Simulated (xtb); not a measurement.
CH6AsNSi: ts calculation (part 1 of 2)

- system: CH6AsNSi, SMILES C=N[SiH2][AsH2]
- method: GFN2-xTB (xtb 6.7.1 later snapshot)

The geometry was optimised with GFN2-xTB.

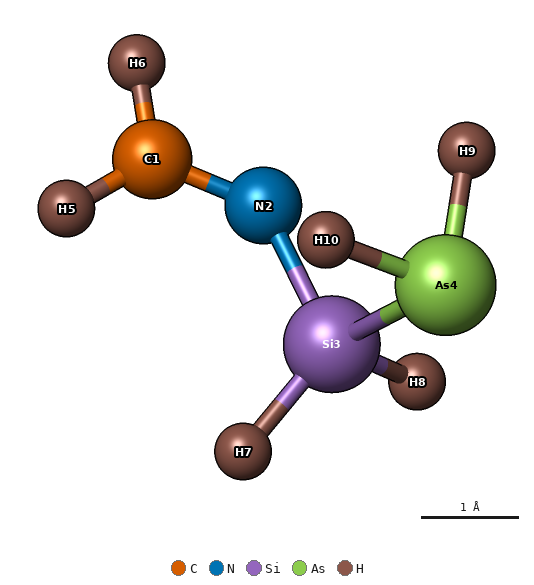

Figure 1. The structure as given in the input (ball-and-stick view, seen at a tilt; atoms are numbered from 1 in the order of the input). Bond lengths as drawn: As–H 1.50 Å, As–Si 2.33 Å, C–H 1.09 Å, C–N 1.25 Å, H–Si 1.47 to 1.48 Å and N–Si 1.72 Å.

**The input (mol.xyz)**
```
10

C     -0.373620     1.816330     0.315780
N     -0.711710     0.615450     0.377040
Si     0.101530    -0.853420     0.740950
As     0.433420    -1.941960    -1.296190
H      0.613310     2.202850     0.587050
H     -1.093960     2.555790    -0.027110
H      1.379020    -0.737010     1.470980
H     -0.880140    -1.537570     1.586610
H     -0.762030    -1.288340    -1.918820
H      1.294180    -0.832120    -1.836300
```

**File end.xyz**
```
10

C      2.313502    -1.134584     2.344435
N      1.713015    -0.623657     1.377531
Si     0.143065    -0.827115     0.703083
As     0.541767    -1.913860    -1.318052
H      1.873153    -1.855743     3.039496
H      3.348164    -0.861085     2.537791
H     -0.829888    -1.585130     1.517090
H     -0.313668     0.562933     0.614262
H     -0.803012    -1.485372    -1.837618
H      1.146501    -0.686647    -1.927468
```

**File input.inp**
```
$path
   nrun=1
   npoint=15
   anopt=3
   kpush=0.001
   kpull=-0.015
   ppull=0.05
   alp=0.7
$end
```

Command:
```bash
xtb --input input.inp --gfn2 --path end.xyz -- mol.xyz | tee mol.out
```

**The program's output**
```
* xtb version 6.7.1
   ID    Z sym.   atoms
    1    6 C      1
    2    7 N      2
    3   14 Si     3
    4   33 As     4
    5    1 H      5-10

           -------------------------------------------------
          |                Calculation Setup                |
           -------------------------------------------------

          program call               : xtb --input input.inp --gfn2 --path end.xyz -- mol.xyz
          coordinate file            : mol.xyz
          omp threads                :                     1

           -------------------------------------------------
          |                 G F N 2 - x T B                 |
           -------------------------------------------------

      * Hamiltonian:
        H0-scaling (s, p, d)           1.850000    2.230000    2.230000
        zeta-weighting                 0.500000
      * Dispersion:
        s8                             2.700000
        a1                             0.520000
        a2                             5.000000
        s9                             5.000000
      * Repulsion:
        kExp                           1.500000    1.000000
        rExp                           1.000000
      * Coulomb:
        alpha                          2.000000
        third order                    shell-resolved
        anisotropic                    true
        a3                             3.000000
        a5                             4.000000
        cn-shift                       1.200000
        cn-exp                         4.000000
        max-rad                        5.000000

          ...................................................
          :                      SETUP                      :
          :.................................................:
          :  # basis functions                  34          :
          :  # atomic orbitals                  32          :
          :  # shells                           16          :
          :  # electrons                        24          :
          :  max. iterations                   250          :
          :  Hamiltonian                  GFN2-xTB          :
          :  restarted?                      false          :
          :  GBSA solvation                  false          :
          :  PC potential                    false          :
          :  electronic temp.          300.0000000     K    :
          :  accuracy                    1.0000000          :
          :  -> integral cutoff          0.2500000E+02      :
          :  -> integral neglect         0.1000000E-07      :
          :  -> SCF convergence          0.1000000E-05 Eh   :
          :  -> wf. convergence          0.1000000E-03 e    :
          :  Broyden damping             0.4000000          :
          :  net charge                          0          :
          :  unpaired electrons                  0          :
          ...................................................

 iter      E             dE          RMSdq      gap      omega  full diag
   1    -12.2296090 -0.122296E+02  0.953E+00    3.26       0.0  T
   2    -12.3070765 -0.774675E-01  0.511E+00    2.88       1.0  T
   3    -12.3261899 -0.191134E-01  0.288E+00    2.77       1.0  T
   4    -12.3259742  0.215725E-03  0.137E+00    2.81       1.0  T
   5    -12.3282601 -0.228598E-02  0.545E-01    2.66       1.0  T
   6    -12.3285077 -0.247605E-03  0.223E-01    2.75       1.0  T
   7    -12.3287216 -0.213820E-03  0.113E-01    2.71       1.0  T
   8    -12.3287336 -0.120480E-04  0.294E-02    2.71       1.1  T
   9    -12.3287349 -0.132242E-05  0.138E-02    2.71       2.3  T
  10    -12.3287351 -0.195472E-06  0.714E-03    2.72       4.4  T
  11    -12.3287352 -0.429093E-07  0.343E-03    2.71       9.2  T
  12    -12.3287352 -0.173798E-07  0.544E-04    2.72      58.1  T
  13    -12.3287352  0.400561E-09  0.554E-04    2.72      57.0  T

   *** convergence criteria satisfied after 13 iterations ***

         #    Occupation            Energy/Eh            Energy/eV
      -------------------------------------------------------------
         1        2.0000           -0.7220919             -19.6491
       ...           ...                  ...                  ...
         6        2.0000           -0.4804963             -13.0750
         7        2.0000           -0.4674007             -12.7186
         8        2.0000           -0.4372128             -11.8972
         9        2.0000           -0.4230740             -11.5124
        10        2.0000           -0.4139216             -11.2634
        11        2.0000           -0.3723331             -10.1317
        12        2.0000           -0.3652096              -9.9379 (HOMO)
        13                         -0.2654224              -7.2225 (LUMO)
        14                         -0.1841946              -5.0122
        15                         -0.1726030              -4.6968
        16                         -0.1515189              -4.1230
        17                         -0.1285055              -3.4968
       ...                                ...                  ...
        32                          1.1658992              31.7257
      -------------------------------------------------------------
                  HL-Gap            0.0997872 Eh            2.7153 eV
             Fermi-level           -0.3153160 Eh           -8.5802 eV

 SCC (total)                   0 d,  0 h,  0 min,  0.005 sec
 SCC setup                      ...        0 min,  0.000 sec (  1.297%)
 Dispersion                     ...        0 min,  0.000 sec (  0.773%)
 classical contributions        ...        0 min,  0.000 sec (  0.131%)
 integral evaluation            ...        0 min,  0.001 sec ( 14.039%)
 iterations                     ...        0 min,  0.003 sec ( 58.816%)
 molecular gradient             ...        0 min,  0.001 sec ( 23.592%)
 printout                       ...        0 min,  0.000 sec (  1.141%)

         :::::::::::::::::::::::::::::::::::::::::::::::::::::
         ::                     SUMMARY                     ::
         :::::::::::::::::::::::::::::::::::::::::::::::::::::
         :: total energy             -12.196966809939 Eh    ::
         :: gradient norm              0.000777957109 Eh/a0 ::
         :: HOMO-LUMO gap              2.715347882259 eV    ::
         ::.................................................::
         :: SCC energy               -12.328726339032 Eh    ::
         :: -> isotropic ES            0.017416966971 Eh    ::
         :: -> anisotropic ES          0.002874907423 Eh    ::
         :: -> anisotropic XC          0.010576990626 Eh    ::
         :: -> dispersion             -0.006793036513 Eh    ::
         :: repulsion energy           0.131759529093 Eh    ::
         :: add. restraining           0.000000000000 Eh    ::
         :: total charge              -0.000000000000 e     ::
         :::::::::::::::::::::::::::::::::::::::::::::::::::::

           -------------------------------------------------
          |                Property Printout                |
           -------------------------------------------------

    * Orbital Energies and Occupations

         #    Occupation            Energy/Eh            Energy/eV
      -------------------------------------------------------------
         1        2.0000           -0.7220919             -19.6491
         2        2.0000           -0.6350653             -17.2810
         3        2.0000           -0.5834123             -15.8755
         4        2.0000           -0.5545154             -15.0891
         5        2.0000           -0.5158812             -14.0378
         6        2.0000           -0.4804963             -13.0750
         7        2.0000           -0.4674007             -12.7186
         8        2.0000           -0.4372128             -11.8972
         9        2.0000           -0.4230740             -11.5124
        10        2.0000           -0.4139216             -11.2634
        11        2.0000           -0.3723331             -10.1317
        12        2.0000           -0.3652096              -9.9379 (HOMO)
        13                         -0.2654224              -7.2225 (LUMO)
        14                         -0.1841946              -5.0122
        15                         -0.1726030              -4.6968
        16                         -0.1515189              -4.1230
        17                         -0.1285055              -3.4968
        18                         -0.1091400              -2.9699
        19                         -0.0422238              -1.1490
        20                          0.0105926               0.2882
        21                          0.0116294               0.3165
        22                          0.0960830               2.6146
        23                          0.1165433               3.1713
       ...                                ...                  ...
        32                          1.1658992              31.7257
      -------------------------------------------------------------
                  HL-Gap            0.0997872 Eh            2.7153 eV
             Fermi-level           -0.3153160 Eh           -8.5802 eV

     #   Z          covCN         q      C6AA      α(0)
     1   6          2.809     0.049    26.883     8.495
     2   7          1.731    -0.277    27.953     7.823
     3  14          3.627     0.452    98.928    19.083
     4  33          2.868     0.006   214.097    26.816
     5   1          0.924     0.016     2.797     2.616
     6   1          0.925     0.047     2.363     2.404
     7   1          0.915    -0.104     5.713     3.739
     8   1          0.918    -0.097     5.468     3.657
     9   1          0.972    -0.038     3.808     3.050
    10   1          0.971    -0.054     4.170     3.191

 Mol. C6AA /au·bohr⁶  :       2185.181838
 Mol. C8AA /au·bohr⁸  :      93262.167474
 Mol. α(0) /au        :         80.873384

Wiberg/Mayer (AO) data.
largest (>0.10) Wiberg bond orders for each atom

 ---------------------------------------------------------------------------
     #   Z sym  total        # sym  WBO       # sym  WBO       # sym  WBO
```

The xtb run behind this (10 atoms in its input) needed 0.59 s of wall time on one thread of Arm Neoverse V2. The host was shared, so the time is rough.
